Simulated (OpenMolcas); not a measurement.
**AlIF2 (SMILES [F][Al]([F])[I]) at CISD/ANO-RCC-MB (DKH2)**

Aim: the energy change on altering one bond length of AlIF2 at CISD/ANO-RCC-MB (DKH2), from 2 runs. 

The results are computed with OpenMolcas 26.06.

7 further runs of the same task are left out: 7 set aside as unsound or not needed.

### Step 1. The structure to begin with

The species is AlIF2 (4 atoms), meant as a singlet with charge 0. SMILES: `[F][Al]([F])[I]`. Geometry: relaxed at PBE0-D4/def2-TZVP.

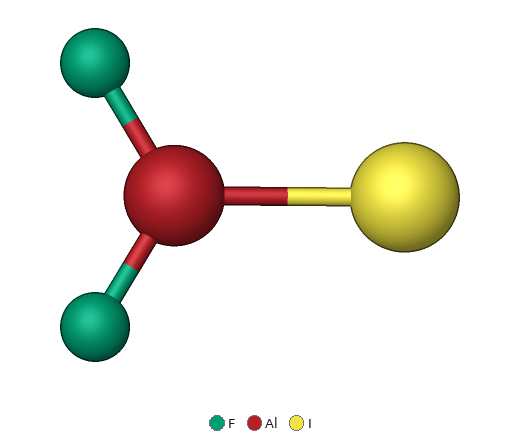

The structure, seen from a chosen angle (fluorine teal, aluminium red, iodine yellow).

### Step 2. The energy at CISD/ANO-RCC-MB (DKH2)

File coord.xyz:

```xyz
4

F      1.129300     0.622700     1.165200
Al     0.143500    -0.114200     0.091500
F      0.299600    -1.724600    -0.131700
I     -1.516900     1.155900    -1.145300
```

File calc.input:

```
* AlF2I CISD

&GATEWAY
  COORD=coord.xyz
  BASIS=ANO-RCC-MB
  GROUP=NoSym

&SEWARD

&SCF
  PRORBITALS=1 1

&MOTRA
  FROZEN=25

&GUGA
  ELECTRONS=34
  SPIN=1
  INACTIVE=17
  ACTIVE=0
  CIALL=1

&CPF
  SDCI
```

The run is started by

```sh
$ export MOLCAS_MEM=1860
$ pymolcas calc.input > calc.log
```

Standard output:

```text
--- Start Module: gateway ---
[...]
--- Stop Module: gateway /rc=_RC_ALL_IS_WELL_ ---
[...]
      Basis functions           46
[...]
       Convergence after   9 Iterations
[...]
::    Total SCF energy                              -7552.3424130146
[...]
      Total spin, S                                     0.0000000000
[...]
      *** WARNING: Default frozen orbitals is overwritten by user input.
      *** Default values:  22
[...]
--- Start Module: guga ---
[...]
--- Stop Module: guga /rc=_RC_ALL_IS_WELL_ ---
--- Start Module: cpf ---
[...]
      Active orbitals                            0       0
[...]
      Spin quantum number                      0.0
[...]
     FINAL CI ENERGY         -7552.39985777
     FINAL CORRELATION ENERGY   -0.05744476  REFERENCE ENERGY   -7552.34241301
[...]
     REL. CI ENERGY          -7552.39985777
[...]
      Total electronic charge=   84.000000
      Total            charge=   -0.000000
[...]
      Dipole Moment (debye):
      Origin of the operator (angstrom)=   -0.8416    0.6393   -0.6423
                   X= -2.0927E-03               Y=  1.6442E-03               Z= -1.4078E-03           Total=  3.0108E-03
      Quadrupole Moment (debye*angstrom):
[...]
--- Stop Module: cpf /rc=_RC_ALL_IS_WELL_ ---
[...]
```

It took 5.4 s on 1 thread of Arm Neoverse V2, shared host; peak memory 0.39 GiB.

### Step 3. The distorted shape

File coord.xyz:

```xyz
4

F      1.090274     1.025311     1.221002
Al     0.104474     0.288411     0.147302
F      0.299600    -1.724600    -0.131700
I     -1.555926     1.558511    -1.089498
```

File calc.inp:

```
* AlF2I CISD
&GATEWAY
COORD = coord.xyz
BASIS = ANO-RCC-MB
GROUP = NoSym
&SEWARD
&SCF
PRORBITALS = 1 1
&MOTRA
FROZEN = 25
&GUGA
ELECTRONS = 34
SPIN = 1
INACTIVE = 17
ACTIVE = 0
CIALL = 1
&CPF
SDCI
```

The run is started by

```sh
$ export MOLCAS_MEM=1860
$ pymolcas calc.inp > calc.log
```

Standard output:

```text
--- Start Module: gateway ---
[...]
--- Stop Module: gateway /rc=_RC_ALL_IS_WELL_ ---
[...]
      Basis functions           46
[...]
       Convergence after  10 Iterations
[...]
::    Total SCF energy                              -7552.3163926223
[...]
      Total spin, S                                     0.0000000000
[...]
      *** WARNING: Default frozen orbitals is overwritten by user input.
      *** Default values:  22
[...]
--- Start Module: guga ---
[...]
--- Stop Module: guga /rc=_RC_ALL_IS_WELL_ ---
--- Start Module: cpf ---
[...]
      Active orbitals                            0       0
[...]
      Spin quantum number                      0.0
[...]
     FINAL CI ENERGY         -7552.38343046
     FINAL CORRELATION ENERGY   -0.06703784  REFERENCE ENERGY   -7552.31639262
[...]
     REL. CI ENERGY          -7552.38343046
[...]
      Total electronic charge=   84.000000
      Total            charge=    0.000000
[...]
      Dipole Moment (debye):
      Origin of the operator (angstrom)=   -0.8767    1.0021   -0.5920
                   X= -2.2259E-01               Y=  8.6961E-01               Z= -6.4337E-03           Total=  8.9767E-01
      Quadrupole Moment (debye*angstrom):
[...]
--- Stop Module: cpf /rc=_RC_ALL_IS_WELL_ ---
[...]
```

Run time: 5.4 s. Hardware: 1 thread of Arm Neoverse V2, shared host; peak memory 0.39 GiB.

### Step 4. Results

At CISD/ANO-RCC-MB (DKH2), 25 core orbitals frozen:

| quantity | value |
| --- | --- |
| first shape: total energy | -7552.39986 Eh |
| first shape: dipole moment (mean-field density) | 0.12 D |
| first shape: HOMO energy (Hartree–Fock orbitals) | -11.34 eV |
| first shape: LUMO energy (Hartree–Fock orbitals) | 1.47 eV |
| first shape: HOMO–LUMO gap (Hartree–Fock orbitals) | 12.82 eV |
| first shape: correlation energy (25 core orbitals frozen) | -57.4 mEh |
| distorted shape: total energy | -7552.38343 Eh |
| distorted shape: dipole moment (mean-field density) | 1.35 D |
| distorted shape: HOMO energy (Hartree–Fock orbitals) | -11.59 eV |
| distorted shape: LUMO energy (Hartree–Fock orbitals) | 0.74 eV |
| distorted shape: HOMO–LUMO gap (Hartree–Fock orbitals) | 12.33 eV |
| distorted shape: correlation energy (25 core orbitals frozen) | -67.0 mEh |
| energy change with the Al2–F3 bond stretched from 1.633 to 2.042 Å | 0.447 eV |

What this shows: With the Al2–F3 bond stretched from 1.633 to 2.042 Å the energy rises by 0.45 eV (43.1 kJ/mol). The first shape isn't relaxed at this level, so the change isn't measured from a minimum. The minimal basis adds a large error of its own. Mulliken charges (distorted shape) of the mean-field density run from -0.64 on F1 to +1.46 on Al2; they depend strongly on the basis.
